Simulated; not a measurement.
Run report: Ta, single-point calculation

System: Ta (Im-3m, 1 atom in the cell).
Method: DFT PBE, scalar-relativistic, plane waves, PAW, no spin polarisation.

It belongs to a series of runs on one base structure; here: volume 18.060 Å³/atom. Figures and captions count atoms from 1; the log counts them from 0 in places.

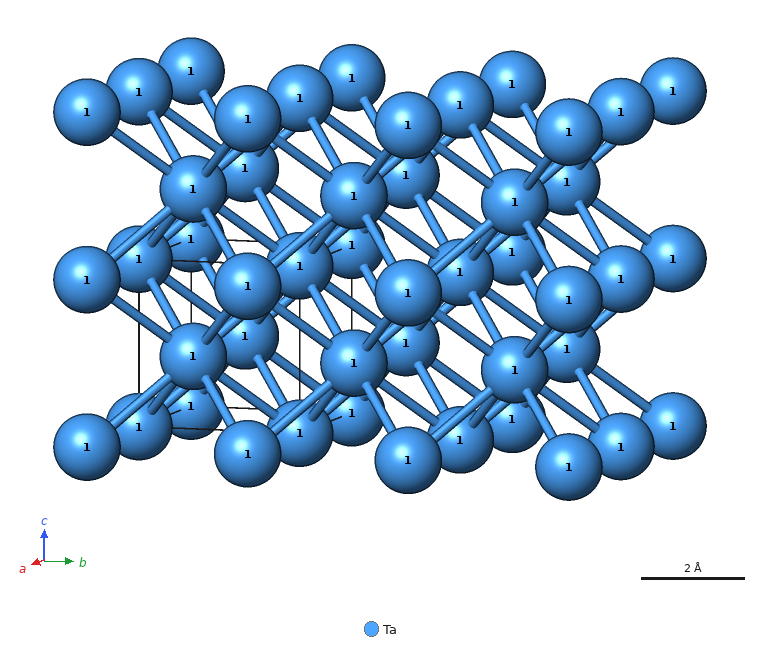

Fig. 1: The structure (ball-and-stick view of the cell 2 times as large as that of the calculation, set on its symmetry axes, repeated 2 × 3 × 2, seen slightly off an axis; atoms are numbered from 1 in the order of the input).

### Results in brief

```json
{"quantity": "outcome", "value": "converged"}
{"quantity": "space group (tolerance 0.01 Å)", "value": "Im-3m (229)"}
{"quantity": "electrons treated", "value": "13"}
{"quantity": "free energy", "value": "−9932.2740 eV"}
{"quantity": "Fermi energy", "value": "18.628 eV"}
{"quantity": "gap on the k-point mesh", "value": "none (metallic)"}
{"quantity": "pressure", "value": "0.35 GPa"}
{"quantity": "largest force (length of the vector)", "value": "under 0.001 eV/Å"}
{"quantity": "hardware", "value": "2 threads of an Arm (aarch64) CPU, shared host"}
{"quantity": "peak memory", "value": "0.27 GiB"}
```

### Notes

Spin–orbit coupling is left out, which matters for Ta.

### Input file
```yaml
crystal:
  lattice:
    - [-1.6527903846, 1.6527903846, 1.6527903846]
    - [1.6527903846, -1.6527903846, 1.6527903846]
    - [1.6527903846, 1.6527903846, -1.6527903846]
  atoms:
    - { symbol: Ta, position: [0.0, 0.0, 0.0] }
basis:
  ecutwfc: 600
  ecutrho_ratio: 5
kpoints:
  mp_grid: { grid: [8, 8, 8] }
hamiltonian:
  xc: pbe
scf:
  occupations: { method: gaussian, width: 0.05 }
output:
  forces: true
  stress: true
  eigenvalues: true
```

### Log
```
Engine: dft, aarch64-unknown-linux-gnu
Pseudopotentials: kind: paw
Pseudopotential: Ta, paw, valence charge 13, recommended cutoff 420 eV (normal), Ta.paw
Functional definition: PBE
  parameter kappa = 0.804
  parameter beta = 0.06672455060314922
  exchange = pbe_x(kappa = kappa, mu = beta*pi^2/3)
  correlation = pbe_c(beta = beta)
Crystal: 1 atoms, lattice volume = 18.060 Å³
Basis set: ecut = 600 eV, 603 PW (Γ), exchange–correlation on 54×54×54 points (8 copies of the dense FFT grid, shifted against one another)
Bands: 11, of which v1, the nominal top of the filled ones, is band 7 counted from 1 (6 counted from 0)
Symmetry: 48 space group operations
Space group: Im-3m (ITA 229), of the structure as read, at distance tolerance 2.6e-5 Å
k-points: 29 of 512
Non-local potential: Ta, projectors of the file, l = 0: 3, l = 1: 2, l = 2: 2, l = 3: 1
PAW form: soft (Blöchl's): semilocal exchange-correlation on the pseudo side does not see the compensation charge
PAW one-centre angular grid: Ta, 590 points (default); XC on 64 Gauss nodes
Initial density: superposition of atomic densities (neutral atoms: chi_scale 0, normalization atom), corrected by the library's trained network
Initial wavefunctions: pseudopotential atomic-orbital guess
Functional: x = pbe(κ = 0.804, μ = 0.2195149727645171), c = pbe(β = 0.06672455060314922)
SCF iter   1: F=—  HF=-9932.274311 eV  |F-HF|=—  |Δ(HF+E_count)|=         —  Δρ=3.24e-3  dr2=9.27e-4  ethr=1.77e-3  ⟨swp⟩=6.0  Hψ=1908  notcnv=0
preconditioner: auto → none  [insulator: Δε(μ)=0.142 eV  Ē_g=8.303 eV  σ=0.050 eV  W_gap=0.79  n_scr=0 (ndim 8)  ℏωp=19.5 eV  f_vac=0.000  D(μ)=0.78/eV (n_scr^D=12)  ε∞_Penn≈6.5]
SCF iter   2: F=—  HF=-9932.273953 eV  |F-HF|=—  |Δ(HF+E_count)|=   3.59e-4  Δρ=1.33e-3  dr2=1.02e-4  ethr=7.13e-6  ⟨swp⟩=2.1  Hψ=647  notcnv=0  defer=1
SCF iter   3: F=—  HF=-9932.273987 eV  |F-HF|=—  |Δ(HF+E_count)|=   3.40e-5  Δρ=2.78e-4  dr2=3.18e-6  ethr=7.87e-7  ⟨swp⟩=2.0  Hψ=357  notcnv=0  defer=1
SCF iter   4: F=—  HF=-9932.273990 eV  |F-HF|=—  |Δ(HF+E_count)|=   3.85e-6  Δρ=3.64e-5  dr2=9.34e-8  ethr=2.45e-8  ⟨swp⟩=2.6  Hψ=511  notcnv=0  defer=1
iter 5 did not close the SCF: its close was put off for the readings that it lacked (scf_convergence_deferred on its scf_iter line)
SCF iter   5: F=-9932.273990 eV  HF=-9932.273990 eV  |F-HF|=1.80e-9  |Δ(HF+E_count)|=   4.17e-8  Δρ=9.54e-6  dr2=5.90e-9  ethr=7.18e-10  ⟨swp⟩=2.7  Hψ=519  notcnv=0  defer=1
SCF iter   6: F=-9932.273990 eV  HF=-9932.273990 eV  |F-HF|=7.28e-12  |Δ(HF+E_count)|=   1.22e-9  Δρ=4.45e-7  dr2=1.08e-11  ethr=4.54e-11  ⟨swp⟩=2.5  Hψ=1103  notcnv=0
SCF 1 converged in 6 iterations: F = -9932.273990 eV  dr2 = 1.08e-11
  greatest PAW one-centre occupation: 1.000 electrons in one spin orbital (limit 2), on the Ta atom at site 0 (counted from 0), in its partial waves of l = 0
SCF converged after 6 iterations
Free energy (F): -9932.273990 eV
Harris-Foulkes:  -9932.273990 eV  (|F-HF|=7.28e-12)
Internal energy: -9932.272993 eV  (E = F + TS)
E sigma→0 (E₀):  -9932.273492 eV
Entropy (-TS):   -0.000998 eV (-0.998 meV/atom)
Fermi energy:    18.627746 eV
--- Per-component energies (eV) ---
  E_band       = -103.784335
  E_kinetic    = 366.045283
  E_local      = -549.501401  (includes V_loc(G=0)·N_el)
  E_nonlocal   = 15.076369
  E_hartree    = 190.886160
  E_xc         = -218.474774
  E_vxc        = -204.081797  (∫ρ·V_xc dr)
  E_paw        = -8396.718475  (= ΣΔE_a)
  E_vpaw       = -113.095122  (= ΣTr[D̂ρ^β])
  E_aug_tail   = 0.000002  (compensation charges beyond the density's cutoff)
  E_ewald      = -1339.586157
  E_smearing   = -0.000998  (= −TS)
  E_closure    = 0.000000  (closes the sum)
  Σ components = -9932.273990   (vs F -9932.273990, Δ=0.00e0)
--- Forces (eV/Å), atoms counted from 1 ---
  atom   1  Ta     0.00000000    -0.00000000     0.00000000
  max |Σ_I F_I| component: 9.86e-31 eV/Å
--- Stress (GPa, compression-positive) ---
        0.349776      -0.000000       0.000000
       -0.000000       0.349776       0.000000
       -0.000000       0.000000       0.349776
  P = ⅓ Tr σ = 0.3498 GPa (3.498 kbar)
--- Band table (eV; the first three rows and the last of 29) ---
  k-point 0: bands = ["-48.4593", "-14.4148", "-14.4148", "-14.4148", "10.6963", "19.3373", "19.3373", "19.3373", "22.6002", "22.6002", "33.1928"]
  k-point 1: bands = ["-48.4426", "-14.5988", "-14.4719", "-14.4158", "11.3673", "18.9169", "19.1570", "20.0140", "22.0647", "22.6127", "33.7238"]
  k-point 2: bands = ["-48.4021", "-15.0238", "-14.6071", "-14.4183", "12.9762", "18.0531", "18.5109", "21.9301", "22.0163", "22.7855", "33.4552"]
  k-point 28: bands = ["-48.2591", "-15.2297", "-15.2297", "-15.2297", "14.8016", "14.8016", "25.4285", "25.4285", "25.4285", "27.1732", "27.1732"]
```

Time and hardware: a run of the PBE single point behind this took 0.46 s (wall time) on 2 threads (processor not recorded). The program was a development build.
